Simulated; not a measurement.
# AlH₄OF: molecular dynamics (part 1 of 5)

AlH₄OF, computed with RKS B3LYP/def2-SVP.

It belongs to a series of runs on one base structure; here: dynamics from the highest image of the converged band. Figures and captions count atoms from 1; the log counts them from 0 in places.

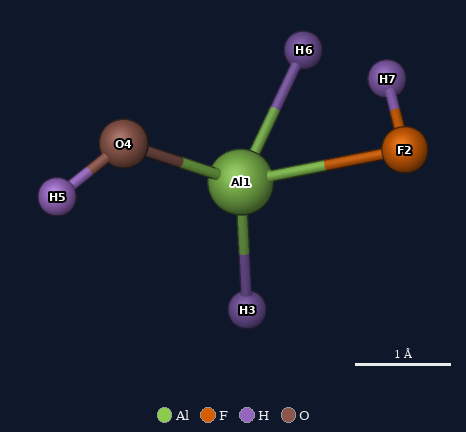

Fig. 1: The input geometry (ball-and-stick view, seen at a tilt; atoms are numbered from 1 in the order of the input). Sticks mark near contacts.

The input
```yaml
crystal:
  periodic: [false, false, false]
  atoms:
    - { symbol: Al, position_ang: [-0.11033, 0.310808, -0.039672] }
    - { symbol: F, position_ang: [0.030886, 0.156933, 1.910767] }
    - { symbol: H, position_ang: [1.229967, -0.171363, -0.708683] }
    - { symbol: O, position_ang: [-1.666453, -0.205211, -0.500266] }
    - { symbol: H, position_ang: [-1.90645, -0.911314, -1.104677] }
    - { symbol: H, position_ang: [-0.162472, 1.867371, 0.605202] }
    - { symbol: H, position_ang: [-0.063648, 1.165675, 1.647028] }
basis:
  gaussian: { orbitals: def2-SVP }
hamiltonian:
  xc: b3lyp
md:
  timestep: 0.5
  n_steps: 200
  ensemble: nve
  temperature: 300.0
  initial_velocities: maxwell_boltzmann
  seed: 9366
```

Launched with:
```bash
dft run input.yaml --threads 1 --pin off --max-ram 2048MiB --backend cpu --events-out ev --progress --plain --runs-dir out
```

Log
```
Engine: dft, x86_64-unknown-linux-gnu
Functional definition: B3LYP
  parameter a0 = 0.2
  parameter ax = 0.72
  parameter ac = 0.81
  exchange = (1 - a0 - ax)*slater_x + ax*b88_x + a0*exact_x
  correlation = (1 - ac)*vwn_rpa_c + ac*lyp_c
670 factors; integrals over basis functions are off by at most 3.5e-4 eV
mean field evaluation 1: about -11416.0853 eV, gradient 5.9e1 eV
mean field evaluation 2: about -11394.0348 eV, gradient 1.2e2 eV
mean field evaluation 4: about -11421.9263 eV, gradient 8.2e0 eV
mean field evaluation 8: about -11422.0330 eV, gradient 2.1e-2 eV
mean field -11422.03296018 eV, -419.7519691545 hartree, gradient 1.7e-5 eV, S^2 0.000000; 0 other end points of the search recorded, 0 dependent functions left out
the calculation of the forces begins
reference -11422.03318557 eV, -419.7519774374 hartree; 17, 17 occupied and 49, 49 virtual orbitals, 670 factors
md step     0: t =     0.00 fs  T =   300.0 K  F+E_penalty+E_count = -11422.03296018 eV  E_kin = 0.193890 eV  conserved = -11421.83907018 eV  (22 SCF iters)
these checks for a lower state are left out or cut short: starts, cluster_reference, orbital_swaps, neighbouring_geometries, increment
670 factors; integrals over basis functions are off by at most 3.5e-4 eV
mean field evaluation 16: about -11422.0236 eV, gradient 1.1e-3 eV
mean field -11422.03154841 eV, -419.7519172732 hartree, gradient 6.1e-5 eV, S^2 0.000000; 0 other end points of the search recorded, 0 dependent functions left out
the calculation of the forces begins
reference -11422.03177403 eV, -419.7519255644 hartree; 17, 17 occupied and 49, 49 virtual orbitals, 670 factors
md step     1: t =     0.50 fs  T =   297.8 K  F+E_penalty+E_count = -11422.03154841 eV  E_kin = 0.192490 eV  conserved = -11421.83905857 eV  (24 SCF iters)
[... from here on the SCF iterations and repeated set-up lines of each step are left out, up to the last step ...]
md step     2: t =     1.00 fs  T =   291.7 K  F+E_penalty+E_count = -11422.02758251 eV  E_kin = 0.188543 eV  conserved = -11421.83903966 eV  (23 SCF iters)
md step     3: t =     1.50 fs  T =   282.1 K  F+E_penalty+E_count = -11422.02134169 eV  E_kin = 0.182325 eV  conserved = -11421.83901644 eV  (24 SCF iters)
md step     4: t =     2.00 fs  T =   269.5 K  F+E_penalty+E_count = -11422.01318110 eV  E_kin = 0.174190 eV  conserved = -11421.83899116 eV  (24 SCF iters)
md step     5: t =     2.50 fs  T =   254.6 K  F+E_penalty+E_count = -11422.00349672 eV  E_kin = 0.164532 eV  conserved = -11421.83896491 eV  (24 SCF iters)
md step     6: t =     3.00 fs  T =   237.9 K  F+E_penalty+E_count = -11421.99270718 eV  E_kin = 0.153769 eV  conserved = -11421.83893783 eV  (25 SCF iters)
md step     7: t =     3.50 fs  T =   220.2 K  F+E_penalty+E_count = -11421.98124788 eV  E_kin = 0.142338 eV  conserved = -11421.83891030 eV  (25 SCF iters)
md step     8: t =     4.00 fs  T =   202.2 K  F+E_penalty+E_count = -11421.96956379 eV  E_kin = 0.130681 eV  conserved = -11421.83888321 eV  (25 SCF iters)
md step     9: t =     4.50 fs  T =   184.5 K  F+E_penalty+E_count = -11421.95809178 eV  E_kin = 0.119233 eV  conserved = -11421.83885863 eV  (25 SCF iters)
md step    10: t =     5.00 fs  T =   167.7 K  F+E_penalty+E_count = -11421.94722820 eV  E_kin = 0.108389 eV  conserved = -11421.83883885 eV  (23 SCF iters)
md step    11: t =     5.50 fs  T =   152.4 K  F+E_penalty+E_count = -11421.93729111 eV  E_kin = 0.098465 eV  conserved = -11421.83882578 eV  (25 SCF iters)
md step    12: t =     6.00 fs  T =   138.7 K  F+E_penalty+E_count = -11421.92848953 eV  E_kin = 0.089669 eV  conserved = -11421.83882014 eV  (24 SCF iters)
md step    13: t =     6.50 fs  T =   127.0 K  F+E_penalty+E_count = -11421.92091246 eV  E_kin = 0.082091 eV  conserved = -11421.83882102 eV  (25 SCF iters)
md step    14: t =     7.00 fs  T =   117.2 K  F+E_penalty+E_count = -11421.91454327 eV  E_kin = 0.075717 eV  conserved = -11421.83882623 eV  (25 SCF iters)
md step    15: t =     7.50 fs  T =   109.0 K  F+E_penalty+E_count = -11421.90929536 eV  E_kin = 0.070462 eV  conserved = -11421.83883298 eV  (24 SCF iters)
md step    16: t =     8.00 fs  T =   102.5 K  F+E_penalty+E_count = -11421.90505638 eV  E_kin = 0.066217 eV  conserved = -11421.83883899 eV  (25 SCF iters)
md step    17: t =     8.50 fs  T =    97.3 K  F+E_penalty+E_count = -11421.90172505 eV  E_kin = 0.062882 eV  conserved = -11421.83884323 eV  (25 SCF iters)
md step    18: t =     9.00 fs  T =    93.4 K  F+E_penalty+E_count = -11421.89922828 eV  E_kin = 0.060382 eV  conserved = -11421.83884607 eV  (23 SCF iters)
md step    19: t =     9.50 fs  T =    90.8 K  F+E_penalty+E_count = -11421.89751668 eV  E_kin = 0.058668 eV  conserved = -11421.83884863 eV  (25 SCF iters)
md step    20: t =    10.00 fs  T =    89.3 K  F+E_penalty+E_count = -11421.89654769 eV  E_kin = 0.057696 eV  conserved = -11421.83885173 eV  (25 SCF iters)
md step    21: t =    10.50 fs  T =    88.8 K  F+E_penalty+E_count = -11421.89627251 eV  E_kin = 0.057417 eV  conserved = -11421.83885537 eV  (25 SCF iters)
md step    22: t =    11.00 fs  T =    89.4 K  F+E_penalty+E_count = -11421.89663785 eV  E_kin = 0.057780 eV  conserved = -11421.83885809 eV  (25 SCF iters)
md step    23: t =    11.50 fs  T =    90.9 K  F+E_penalty+E_count = -11421.89760525 eV  E_kin = 0.058747 eV  conserved = -11421.83885836 eV  (25 SCF iters)
md step    24: t =    12.00 fs  T =    93.3 K  F+E_penalty+E_count = -11421.89917435 eV  E_kin = 0.060319 eV  conserved = -11421.83885535 eV  (25 SCF iters)
md step    25: t =    12.50 fs  T =    96.8 K  F+E_penalty+E_count = -11421.90139462 eV  E_kin = 0.062545 eV  conserved = -11421.83884980 eV  (25 SCF iters)
md step    26: t =    13.00 fs  T =   101.4 K  F+E_penalty+E_count = -11421.90435337 eV  E_kin = 0.065509 eV  conserved = -11421.83884400 eV  (25 SCF iters)
md step    27: t =    13.50 fs  T =   107.2 K  F+E_penalty+E_count = -11421.90813995 eV  E_kin = 0.069299 eV  conserved = -11421.83884102 eV  (22 SCF iters)
md step    28: t =    14.00 fs  T =   114.4 K  F+E_penalty+E_count = -11421.91279812 eV  E_kin = 0.073955 eV  conserved = -11421.83884354 eV  (22 SCF iters)
md step    29: t =    14.50 fs  T =   122.9 K  F+E_penalty+E_count = -11421.91828477 eV  E_kin = 0.079432 eV  conserved = -11421.83885278 eV  (22 SCF iters)
md step    30: t =    15.00 fs  T =   132.4 K  F+E_penalty+E_count = -11421.92445125 eV  E_kin = 0.085583 eV  conserved = -11421.83886802 eV  (22 SCF iters)
md step    31: t =    15.50 fs  T =   142.6 K  F+E_penalty+E_count = -11421.93105516 eV  E_kin = 0.092168 eV  conserved = -11421.83888681 eV  (22 SCF iters)
md step    32: t =    16.00 fs  T =   153.0 K  F+E_penalty+E_count = -11421.93779859 eV  E_kin = 0.098893 eV  conserved = -11421.83890600 eV  (21 SCF iters)
md step    33: t =    16.50 fs  T =   163.2 K  F+E_penalty+E_count = -11421.94437801 eV  E_kin = 0.105455 eV  conserved = -11421.83892294 eV  (21 SCF iters)
md step    34: t =    17.00 fs  T =   172.7 K  F+E_penalty+E_count = -11421.95052675 eV  E_kin = 0.111591 eV  conserved = -11421.83893591 eV  (21 SCF iters)
md step    35: t =    17.50 fs  T =   181.2 K  F+E_penalty+E_count = -11421.95603818 eV  E_kin = 0.117093 eV  conserved = -11421.83894515 eV  (21 SCF iters)
md step    36: t =    18.00 fs  T =   188.5 K  F+E_penalty+E_count = -11421.96076422 eV  E_kin = 0.121813 eV  conserved = -11421.83895164 eV  (21 SCF iters)
md step    37: t =    18.50 fs  T =   194.4 K  F+E_penalty+E_count = -11421.96460152 eV  E_kin = 0.125645 eV  conserved = -11421.83895604 eV  (21 SCF iters)
md step    38: t =    19.00 fs  T =   198.9 K  F+E_penalty+E_count = -11421.96748074 eV  E_kin = 0.128522 eV  conserved = -11421.83895824 eV  (21 SCF iters)
md step    39: t =    19.50 fs  T =   201.8 K  F+E_penalty+E_count = -11421.96936849 eV  E_kin = 0.130411 eV  conserved = -11421.83895732 eV  (23 SCF iters)
md step    40: t =    20.00 fs  T =   203.2 K  F+E_penalty+E_count = -11421.97028125 eV  E_kin = 0.131329 eV  conserved = -11421.83895259 eV  (22 SCF iters)
md step    41: t =    20.50 fs  T =   203.2 K  F+E_penalty+E_count = -11421.97029795 eV  E_kin = 0.131354 eV  conserved = -11421.83894385 eV  (22 SCF iters)
md step    42: t =    21.00 fs  T =   202.1 K  F+E_penalty+E_count = -11421.96956011 eV  E_kin = 0.130628 eV  conserved = -11421.83893242 eV  (21 SCF iters)
md step    43: t =    21.50 fs  T =   200.1 K  F+E_penalty+E_count = -11421.96825159 eV  E_kin = 0.129331 eV  conserved = -11421.83892048 eV  (22 SCF iters)
md step    44: t =    22.00 fs  T =   197.5 K  F+E_penalty+E_count = -11421.96656536 eV  E_kin = 0.127655 eV  conserved = -11421.83891006 eV  (22 SCF iters)
md step    45: t =    22.50 fs  T =   194.6 K  F+E_penalty+E_count = -11421.96467088 eV  E_kin = 0.125769 eV  conserved = -11421.83890231 eV  (22 SCF iters)
md step    46: t =    23.00 fs  T =   191.6 K  F+E_penalty+E_count = -11421.96269602 eV  E_kin = 0.123799 eV  conserved = -11421.83889695 eV  (22 SCF iters)
md step    47: t =    23.50 fs  T =   188.5 K  F+E_penalty+E_count = -11421.96073053 eV  E_kin = 0.121838 eV  conserved = -11421.83889265 eV  (21 SCF iters)
md step    48: t =    24.00 fs  T =   185.6 K  F+E_penalty+E_count = -11421.95884666 eV  E_kin = 0.119959 eV  conserved = -11421.83888780 eV  (21 SCF iters)
md step    49: t =    24.50 fs  T =   183.0 K  F+E_penalty+E_count = -11421.95712320 eV  E_kin = 0.118242 eV  conserved = -11421.83888166 eV  (22 SCF iters)
md step    50: t =    25.00 fs  T =   180.7 K  F+E_penalty+E_count = -11421.95565629 eV  E_kin = 0.116781 eV  conserved = -11421.83887522 eV  (22 SCF iters)
md step    51: t =    25.50 fs  T =   179.0 K  F+E_penalty+E_count = -11421.95454539 eV  E_kin = 0.115675 eV  conserved = -11421.83887088 eV  (22 SCF iters)
md step    52: t =    26.00 fs  T =   177.9 K  F+E_penalty+E_count = -11421.95385749 eV  E_kin = 0.114986 eV  conserved = -11421.83887111 eV  (21 SCF iters)
md step    53: t =    26.50 fs  T =   177.5 K  F+E_penalty+E_count = -11421.95358723 eV  E_kin = 0.114710 eV  conserved = -11421.83887752 eV  (21 SCF iters)
md step    54: t =    27.00 fs  T =   177.5 K  F+E_penalty+E_count = -11421.95363422 eV  E_kin = 0.114745 eV  conserved = -11421.83888943 eV  (21 SCF iters)
md step    55: t =    27.50 fs  T =   177.8 K  F+E_penalty+E_count = -11421.95381508 eV  E_kin = 0.114911 eV  conserved = -11421.83890386 eV  (21 SCF iters)
md step    56: t =    28.00 fs  T =   177.9 K  F+E_penalty+E_count = -11421.95390901 eV  E_kin = 0.114992 eV  conserved = -11421.83891720 eV  (22 SCF iters)
md step    57: t =    28.50 fs  T =   177.6 K  F+E_penalty+E_count = -11421.95371722 eV  E_kin = 0.114791 eV  conserved = -11421.83892607 eV  (24 SCF iters)
md step    58: t =    29.00 fs  T =   176.7 K  F+E_penalty+E_count = -11421.95311325 eV  E_kin = 0.114184 eV  conserved = -11421.83892896 eV  (24 SCF iters)
md step    59: t =    29.50 fs  T =   175.1 K  F+E_penalty+E_count = -11421.95206517 eV  E_kin = 0.113139 eV  conserved = -11421.83892664 eV  (25 SCF iters)
md step    60: t =    30.00 fs  T =   172.8 K  F+E_penalty+E_count = -11421.95062603 eV  E_kin = 0.111705 eV  conserved = -11421.83892069 eV  (24 SCF iters)
md step    61: t =    30.50 fs  T =   170.2 K  F+E_penalty+E_count = -11421.94890645 eV  E_kin = 0.109994 eV  conserved = -11421.83891288 eV  (25 SCF iters)
md step    62: t =    31.00 fs  T =   167.3 K  F+E_penalty+E_count = -11421.94704564 eV  E_kin = 0.108141 eV  conserved = -11421.83890423 eV  (25 SCF iters)
md step    63: t =    31.50 fs  T =   164.5 K  F+E_penalty+E_count = -11421.94519516 eV  E_kin = 0.106301 eV  conserved = -11421.83889433 eV  (25 SCF iters)
md step    64: t =    32.00 fs  T =   161.9 K  F+E_penalty+E_count = -11421.94352094 eV  E_kin = 0.104638 eV  conserved = -11421.83888252 eV  (25 SCF iters)
md step    65: t =    32.50 fs  T =   159.9 K  F+E_penalty+E_count = -11421.94221381 eV  E_kin = 0.103345 eV  conserved = -11421.83886846 eV  (24 SCF iters)
md step    66: t =    33.00 fs  T =   158.8 K  F+E_penalty+E_count = -11421.94149500 eV  E_kin = 0.102642 eV  conserved = -11421.83885312 eV  (25 SCF iters)
md step    67: t =    33.50 fs  T =   159.0 K  F+E_penalty+E_count = -11421.94160182 eV  E_kin = 0.102763 eV  conserved = -11421.83883897 eV  (25 SCF iters)
md step    68: t =    34.00 fs  T =   160.8 K  F+E_penalty+E_count = -11421.94274933 eV  E_kin = 0.103920 eV  conserved = -11421.83882963 eV  (25 SCF iters)
md step    69: t =    34.50 fs  T =   164.4 K  F+E_penalty+E_count = -11421.94507612 eV  E_kin = 0.106248 eV  conserved = -11421.83882836 eV  (24 SCF iters)
md step    70: t =    35.00 fs  T =   169.8 K  F+E_penalty+E_count = -11421.94859472 eV  E_kin = 0.109758 eV  conserved = -11421.83883677 eV  (25 SCF iters)
md step    71: t =    35.50 fs  T =   176.9 K  F+E_penalty+E_count = -11421.95316724 eV  E_kin = 0.114313 eV  conserved = -11421.83885406 eV  (25 SCF iters)
md step    72: t =    36.00 fs  T =   185.1 K  F+E_penalty+E_count = -11421.95851811 eV  E_kin = 0.119641 eV  conserved = -11421.83887723 eV  (25 SCF iters)
md step    73: t =    36.50 fs  T =   194.0 K  F+E_penalty+E_count = -11421.96428069 eV  E_kin = 0.125379 eV  conserved = -11421.83890206 eV  (24 SCF iters)
md step    74: t =    37.00 fs  T =   202.9 K  F+E_penalty+E_count = -11421.97006229 eV  E_kin = 0.131138 eV  conserved = -11421.83892444 eV  (25 SCF iters)
md step    75: t =    37.50 fs  T =   211.3 K  F+E_penalty+E_count = -11421.97550841 eV  E_kin = 0.136567 eV  conserved = -11421.83894126 eV  (25 SCF iters)
md step    76: t =    38.00 fs  T =   218.8 K  F+E_penalty+E_count = -11421.98035042 eV  E_kin = 0.141399 eV  conserved = -11421.83895105 eV  (24 SCF iters)
md step    77: t =    38.50 fs  T =   225.1 K  F+E_penalty+E_count = -11421.98442948 eV  E_kin = 0.145476 eV  conserved = -11421.83895372 eV  (25 SCF iters)
md step    78: t =    39.00 fs  T =   230.2 K  F+E_penalty+E_count = -11421.98769797 eV  E_kin = 0.148748 eV  conserved = -11421.83895023 eV  (24 SCF iters)
md step    79: t =    39.50 fs  T =   234.0 K  F+E_penalty+E_count = -11421.99020473 eV  E_kin = 0.151263 eV  conserved = -11421.83894189 eV  (25 SCF iters)
md step    80: t =    40.00 fs  T =   237.0 K  F+E_penalty+E_count = -11421.99207261 eV  E_kin = 0.153142 eV  conserved = -11421.83893038 eV  (23 SCF iters)
md step    81: t =    40.50 fs  T =   239.1 K  F+E_penalty+E_count = -11421.99347247 eV  E_kin = 0.154555 eV  conserved = -11421.83891727 eV  (25 SCF iters)
md step    82: t =    41.00 fs  T =   240.9 K  F+E_penalty+E_count = -11421.99459713 eV  E_kin = 0.155693 eV  conserved = -11421.83890449 eV  (25 SCF iters)
md step    83: t =    41.50 fs  T =   242.5 K  F+E_penalty+E_count = -11421.99563322 eV  E_kin = 0.156739 eV  conserved = -11421.83889385 eV  (24 SCF iters)
md step    84: t =    42.00 fs  T =   244.2 K  F+E_penalty+E_count = -11421.99673304 eV  E_kin = 0.157846 eV  conserved = -11421.83888683 eV  (23 SCF iters)
md step    85: t =    42.50 fs  T =   246.2 K  F+E_penalty+E_count = -11421.99799060 eV  E_kin = 0.159106 eV  conserved = -11421.83888425 eV  (23 SCF iters)
md step    86: t =    43.00 fs  T =   248.4 K  F+E_penalty+E_count = -11421.99942915 eV  E_kin = 0.160543 eV  conserved = -11421.83888616 eV  (24 SCF iters)
md step    87: t =    43.50 fs  T =   250.8 K  F+E_penalty+E_count = -11422.00100479 eV  E_kin = 0.162114 eV  conserved = -11421.83889124 eV  (24 SCF iters)
md step    88: t =    44.00 fs  T =   253.3 K  F+E_penalty+E_count = -11422.00262571 eV  E_kin = 0.163728 eV  conserved = -11421.83889801 eV  (23 SCF iters)
md step    89: t =    44.50 fs  T =   255.7 K  F+E_penalty+E_count = -11422.00417440 eV  E_kin = 0.165268 eV  conserved = -11421.83890594 eV  (24 SCF iters)
md step    90: t =    45.00 fs  T =   257.8 K  F+E_penalty+E_count = -11422.00551827 eV  E_kin = 0.166603 eV  conserved = -11421.83891539 eV  (24 SCF iters)
md step    91: t =    45.50 fs  T =   259.3 K  F+E_penalty+E_count = -11422.00650445 eV  E_kin = 0.167577 eV  conserved = -11421.83892753 eV  (24 SCF iters)
md step    92: t =    46.00 fs  T =   259.9 K  F+E_penalty+E_count = -11422.00694503 eV  E_kin = 0.168002 eV  conserved = -11421.83894272 eV  (23 SCF iters)
md step    93: t =    46.50 fs  T =   259.4 K  F+E_penalty+E_count = -11422.00661235 eV  E_kin = 0.167653 eV  conserved = -11421.83895964 eV  (23 SCF iters)
md step    94: t =    47.00 fs  T =   257.3 K  F+E_penalty+E_count = -11422.00525927 eV  E_kin = 0.166284 eV  conserved = -11421.83897530 eV  (24 SCF iters)
md step    95: t =    47.50 fs  T =   253.3 K  F+E_penalty+E_count = -11422.00266545 eV  E_kin = 0.163680 eV  conserved = -11421.83898555 eV  (23 SCF iters)
md step    96: t =    48.00 fs  T =   247.1 K  F+E_penalty+E_count = -11421.99869729 eV  E_kin = 0.159710 eV  conserved = -11421.83898705 eV  (24 SCF iters)
md step    97: t =    48.50 fs  T =   238.9 K  F+E_penalty+E_count = -11421.99335788 eV  E_kin = 0.154380 eV  conserved = -11421.83897814 eV  (23 SCF iters)
md step    98: t =    49.00 fs  T =   228.8 K  F+E_penalty+E_count = -11421.98680983 eV  E_kin = 0.147850 eV  conserved = -11421.83895939 eV  (24 SCF iters)
md step    99: t =    49.50 fs  T =   217.3 K  F+E_penalty+E_count = -11421.97936290 eV  E_kin = 0.140429 eV  conserved = -11421.83893367 eV  (24 SCF iters)
md step   100: t =    50.00 fs  T =   205.1 K  F+E_penalty+E_count = -11421.97142918 eV  E_kin = 0.132524 eV  conserved = -11421.83890493 eV  (23 SCF iters)
md step   101: t =    50.50 fs  T =   192.8 K  F+E_penalty+E_count = -11421.96345995 eV  E_kin = 0.124583 eV  conserved = -11421.83887726 eV  (24 SCF iters)
md step   102: t =    51.00 fs  T =   181.1 K  F+E_penalty+E_count = -11421.95588124 eV  E_kin = 0.117027 eV  conserved = -11421.83885400 eV  (24 SCF iters)
md step   103: t =    51.50 fs  T =   170.5 K  F+E_penalty+E_count = -11421.94904479 eV  E_kin = 0.110208 eV  conserved = -11421.83883694 eV  (23 SCF iters)
md step   104: t =    52.00 fs  T =   161.5 K  F+E_penalty+E_count = -11421.94320402 eV  E_kin = 0.104378 eV  conserved = -11421.83882577 eV  (23 SCF iters)
md step   105: t =    52.50 fs  T =   154.3 K  F+E_penalty+E_count = -11421.93851539 eV  E_kin = 0.099695 eV  conserved = -11421.83882014 eV  (23 SCF iters)
md step   106: t =    53.00 fs  T =   148.9 K  F+E_penalty+E_count = -11421.93504789 eV  E_kin = 0.096228 eV  conserved = -11421.83881984 eV  (23 SCF iters)
md step   107: t =    53.50 fs  T =   145.4 K  F+E_penalty+E_count = -11421.93278828 eV  E_kin = 0.093963 eV  conserved = -11421.83882516 eV  (24 SCF iters)
md step   108: t =    54.00 fs  T =   143.6 K  F+E_penalty+E_count = -11421.93163632 eV  E_kin = 0.092799 eV  conserved = -11421.83883699 eV  (24 SCF iters)
md step   109: t =    54.50 fs  T =   143.2 K  F+E_penalty+E_count = -11421.93139821 eV  E_kin = 0.092544 eV  conserved = -11421.83885439 eV  (23 SCF iters)
md step   110: t =    55.00 fs  T =   143.8 K  F+E_penalty+E_count = -11421.93180060 eV  E_kin = 0.092926 eV  conserved = -11421.83887428 eV  (23 SCF iters)
md step   111: t =    55.50 fs  T =   144.9 K  F+E_penalty+E_count = -11421.93253481 eV  E_kin = 0.093643 eV  conserved = -11421.83889178 eV  (23 SCF iters)
md step   112: t =    56.00 fs  T =   146.1 K  F+E_penalty+E_count = -11421.93332571 eV  E_kin = 0.094422 eV  conserved = -11421.83890353 eV  (23 SCF iters)
md step   113: t =    56.50 fs  T =   147.1 K  F+E_penalty+E_count = -11421.93399473 eV  E_kin = 0.095088 eV  conserved = -11421.83890652 eV  (25 SCF iters)
```

Timing: the B3LYP/def2-SVP dynamics run behind this (7 atoms in its input) took 2.7 min of wall time on one thread of Intel Xeon 6975P-C (Granite Rapids), with a peak memory of 0.12 GiB. The host was shared, so the time is rough. The program was a development build.
